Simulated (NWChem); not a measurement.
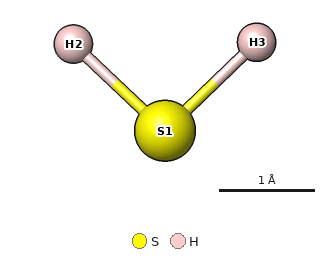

The structure (ball-and-stick view, seen on its broad side; atoms are numbered from 1 in the order of the input). Bond lengths as drawn: H–S 1.34 Å.

# Run report: H₂S, single-point calculation

H₂S, computed with r2SCAN/def2-SVP, RKS, dispersion D3(BJ) (NWChem 7.3.0).

The input:
```
START h2s
memory stack 880 mb heap 220 mb global 1100 mb
GEOMETRY units angstroms noautosym nocenter noautoz
   S        1.650280       0.034790       5.936740
   H        0.466560      -0.256350       5.377430
   H        2.269080       0.052180       4.746880
END
BASIS "ao basis" spherical bse
   * library def2-SVP
END
DFT
   xc r2scan
   disp vdw 4
   grid fine
   convergence energy 1e-08
   iterations 100
   mulliken
   noprint "final vectors analysis"
END
TASK dft
```

Launch command:
```bash
nwchem h2s.nw > h2s.out
```

Log:
```
Northwest Computational Chemistry Package (NWChem) 7.3.0
             --------------------------------------------------------

           Job information
           ---------------

    nwchem branch   = 7.3.0
    use scalapack   = T
    input           = h2s.nw
    prefix          = h2s.
    data base       = ./h2s.db
    status          = startup
    nproc           =        1

           Memory information
           ------------------

    heap     =     28835840 doubles =      220.0 Mbytes
    stack    =    115343357 doubles =      880.0 Mbytes
    global   =    144179200 doubles =     1100.0 Mbytes (distinct from heap & stack)
    total    =    288358397 doubles =     2200.0 Mbytes
    verify   = yes
    hardfail = no

           Directory information
           ---------------------

  0 permanent = .
  0 scratch   = .

                                NWChem Input Module
                                -------------------

 Scaling coordinates for geometry "geometry" by  1.889725989
 (inverse scale =  0.529177249)

                             Geometry "geometry" -> ""
                             -------------------------

 Output coordinates in angstroms (scale by  1.889725989 to convert to a.u.)

  No.       Tag          Charge          X              Y              Z
 ---- ---------------- ---------- -------------- -------------- --------------
    1 S                   16.0000     1.65028000     0.03479000     5.93674000
    2 H                    1.0000     0.46656000    -0.25635000     5.37743000
    3 H                    1.0000     2.26908000     0.05218000     4.74688000

      Atomic Mass
      -----------

      S                 31.972070
      H                  1.007825

 Effective nuclear repulsion energy (a.u.)      12.8990950577

            Nuclear Dipole moment (a.u.)
            ----------------------------
        X                 Y               Z
 ---------------- ---------------- ----------------
    55.0668420743     0.6660717192   198.6331615705

            XYZ format geometry
            -------------------
     3
 geometry
 S                     1.65028000     0.03479000     5.93674000
 H                     0.46656000    -0.25635000     5.37743000
 H                     2.26908000     0.05218000     4.74688000

 ==============================================================================
                                internuclear distances
 ------------------------------------------------------------------------------
       center one      |      center two      | atomic units |  angstroms
 ------------------------------------------------------------------------------
    2 H                |   1 S                |     2.53448  |     1.34119
    3 H                |   1 S                |     2.53462  |     1.34126
 ------------------------------------------------------------------------------
                         number of included internuclear distances:          2
 ==============================================================================

 ==============================================================================
                                 internuclear angles
 ------------------------------------------------------------------------------
        center 1       |       center 2       |       center 3       |  degrees
 ------------------------------------------------------------------------------
    2 H                |   1 S                |   3 H                |    92.30
 ------------------------------------------------------------------------------
                            number of included internuclear angles:          1
 ==============================================================================

 Summary of "ao basis" -> "" (spherical)
 ------------------------------------------------------------------------------
       Tag                 Description            Shells   Functions and Types
 ---------------- ------------------------------  ------  ---------------------
 *                          def2-SVP                  on all atoms

                                 NWChem DFT Module
                                 -----------------

                      Basis "ao basis" -> "ao basis" (spherical)
                      -----
  [basis functions not shown]

 Summary of "ao basis" -> "ao basis" (spherical)
 ------------------------------------------------------------------------------
       Tag                 Description            Shells   Functions and Types
 ---------------- ------------------------------  ------  ---------------------
 S                          def2-SVP                 8       18   4s3p1d
 H                          def2-SVP                 3        5   2s1p

 Summary of "ao basis" -> "ao basis" (spherical)
 ------------------------------------------------------------------------------
       Tag                 Description            Shells   Functions and Types
 ---------------- ------------------------------  ------  ---------------------
 S                          def2-SVP                 8       18   4s3p1d
 H                          def2-SVP                 3        5   2s1p

  Caching 1-el integrals
  itol2e modified to match energy
  convergence criterion.
  tol_rho modified to match energy
  convergence criterion.

            General Information
            -------------------
          SCF calculation type: DFT
          Wavefunction type:  closed shell.
          No. of atoms     :     3
          No. of electrons :    18
           Alpha electrons :     9
            Beta electrons :     9
          Charge           :     0
          Spin multiplicity:     1
          Use of symmetry is: off; symmetry adaption is: off
          Maximum number of iterations: 100
          AO basis - number of functions:    28
                     number of shells:    14
          Convergence on energy requested:  1.00D-08
          Convergence on density requested:  1.00D-05
          Convergence on gradient requested:  5.00D-04

              XC Information
              --------------
                      r^2SCAN Method XC Functional
               r^2SCAN metaGGA Exchange Functional  1.000
                     r^2SCAN Correlation Potential  1.000

             Grid Information
             ----------------
          Grid used for XC integration:  fine
          Radial quadrature: Mura-Knowles
          Angular quadrature: Lebedev.
          Tag              B.-S. Rad. Rad. Pts. Rad. Cut. Ang. Pts.
          ---              ---------- --------- --------- ---------
          S                   1.00      123           7.0       770
          H                   0.35       60           8.0       590
          Grid pruning is: on
          Number of quadrature shells:   243
          Spatial weights used:  Erf1

          Convergence Information
          -----------------------
          Convergence aids based upon iterative change in
          total energy or number of iterations.
          Levelshifting, if invoked, occurs when the
          HOMO/LUMO gap drops below (HL_TOL):  1.00D-02
          DIIS, if invoked, will attempt to extrapolate
          using up to (NFOCK): 10 stored Fock matrices.

                    Damping( 0%)  Levelshifting(0.5)       DIIS
                  --------------- ------------------- ---------------
          dE  on:    start            ASAP                start
          dE off:    2 iters        100 iters           100 iters

      Screening Tolerance Information
      -------------------------------
          Density screening/tol_rho:  1.00D-11
          AO Gaussian exp screening on grid/accAOfunc:  18
          CD Gaussian exp screening on grid/accCDfunc:  20
          XC Gaussian exp screening on grid/accXCfunc:  20
          Schwarz screening/accCoul:  1.00D-09

      Dispersion Parameters
      ---------------------

           DFT-D3BJ Model
          s6 scale factor  :        1.000000000000
          s8 scale factor  :        0.789813450000
          a1 parameter     :        0.494840010000
          a2 parameter     :        5.730836868286
              vdW contrib  :       -0.000191145568

      Superposition of Atomic Density Guess
      -------------------------------------

 Sum of atomic energies:        -398.34587646

      Non-variational initial energy
      ------------------------------

 Total energy =    -398.507899
 1-e energy   =    -575.636675
 2-e energy   =     164.229681
 HOMO         =      -0.312399
 LUMO         =       0.105902

   Time after variat. SCF:      0.0

     ---------------------------------------------
      Total Density - Mulliken Population Analysis
     ---------------------------------------------

    Atom       Charge   Shell Charges
 -----------   ------   -------------------------------------------------------
    1 S   16    16.38   2.00  1.99  1.19  0.63  5.94  1.81  2.78  0.03
    2 H    1     0.81   0.59  0.20  0.03
    3 H    1     0.81   0.59  0.20  0.03
   Time prior to 1st pass:      0.0

 Grid_pts file          = ./h2s.gridpts.0
 Record size in doubles =  12289        No. of grid_pts per rec  =   3070
 Max. records in memory =     68        Max. recs in file   = *********

           Memory utilization after 1st SCF pass:
           Heap Space remaining (MW):        0.00                  18
          Stack Space remaining (MW):      115.34           115343076

   convergence    iter        energy       DeltaE   RMS-Dens  Diis-err    time
 ---------------- ----- ----------------- --------- --------- ---------  ------
 d= 0,ls=0.0,diis     1   -399.2175038410 -4.12D+02  1.62D-02  1.27D-01     0.2
 d= 0,ls=0.0,diis     2   -399.2259292698 -8.43D-03  8.75D-03  4.54D-02     0.3
 d= 0,ls=0.0,diis     3   -399.2331623667 -7.23D-03  2.56D-03  4.41D-03     0.4
 d= 0,ls=0.0,diis     4   -399.2338774356 -7.15D-04  3.51D-04  9.39D-05     0.5
 d= 0,ls=0.0,diis     5   -399.2338906525 -1.32D-05  2.24D-05  8.65D-07     0.6
 d= 0,ls=0.0,diis     6   -399.2338907756 -1.23D-07  3.48D-06  5.71D-09     0.7
 d= 0,ls=0.0,diis     7   -399.2338907767 -1.13D-09  2.70D-07  7.84D-11     0.8

         Total DFT energy =     -399.233890776708
      One electron energy =     -576.597441709535
           Coulomb energy =      190.842250854277
    Exchange-Corr. energy =      -26.377603833572
 Nuclear repulsion energy =       12.899095057691

    Dispersion correction =       -0.000191145568

 Numeric. integr. density =       17.999998798756

     Total iterative time =      0.8s

     ---------------------------------------------
      Total Density - Mulliken Population Analysis
     ---------------------------------------------

    Atom       Charge   Shell Charges
 -----------   ------   -------------------------------------------------------
    1 S   16    16.16   2.00  1.99  1.21  0.65  5.93  1.81  2.54  0.04
    2 H    1     0.92   0.71  0.17  0.03
    3 H    1     0.92   0.71  0.17  0.03

     -------------------------------------------
      Total Density - Lowdin Population Analysis
     -------------------------------------------

    Atom       Charge   Shell Charges
 -----------   ------   -------------------------------------------------------
    1 S   16    15.97   2.00  1.95  0.96  0.69  5.81  1.89  2.62  0.06
    2 H    1     1.02   0.62  0.31  0.08
    3 H    1     1.02   0.62  0.31  0.08

 center of mass
 --------------
 x =   3.08692153 y =   0.05040390 z =  11.12079655

 moments of inertia (a.u.)
 ------------------
           6.192856908810          -1.262544522200           0.372568970740
          -1.262544522200          12.281660359961          -0.460482717487
           0.372568970740          -0.460482717487           6.685107031559

     Multipole analysis of the density
     ---------------------------------

     L   x y z        total         alpha         beta         nuclear
     -   - - -        -----         -----         ----         -------
     0   0 0 0     -0.000000     -9.000000     -9.000000     18.000000

     1   1 0 0     -0.166789    -27.616816    -27.616816     55.066842
     1   0 1 0     -0.080817     -0.373444     -0.373444      0.666072
     1   0 0 1     -0.516368    -99.574765    -99.574765    198.633162

     2   2 0 0    -10.158604    -92.465366    -92.465366    174.772128
     2   1 1 0      0.268209     -1.503960     -1.503960      3.276129
     2   1 0 1     -3.725422   -305.468308   -305.468308    607.211194
     2   0 2 0    -11.733066     -6.023309     -6.023309      0.313552
     2   0 1 1     -0.782513     -4.272673     -4.272673      7.762833
     2   0 0 2    -21.147876  -1109.332812  -1109.332812   2197.517748

 Task  times  cpu:        0.8s     wall:        0.8s
 Total times  cpu:        0.8s     wall:        0.8s
```

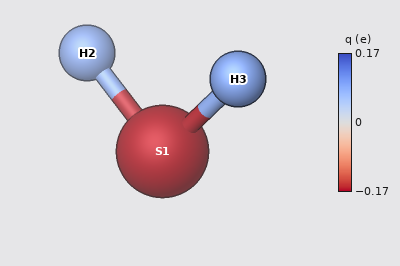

Mulliken charges, as the colour of each atom (ball-and-stick view, seen at a tilt; atoms are numbered from 1 in the order of the input). By element: S −0.16 and H +0.08 e.

Results in brief:

- outcome: converged
- total energy: −399.233891 hartree
- dispersion energy: −0.000191 hartree
- basis functions: 28
- dipole moment: 1.39 D
- hardware: 1 thread of Intel Xeon (Granite Rapids), 16 GiB of memory available, shared host
- wall time: 1.4 s
- peak memory: 0.12 GiB
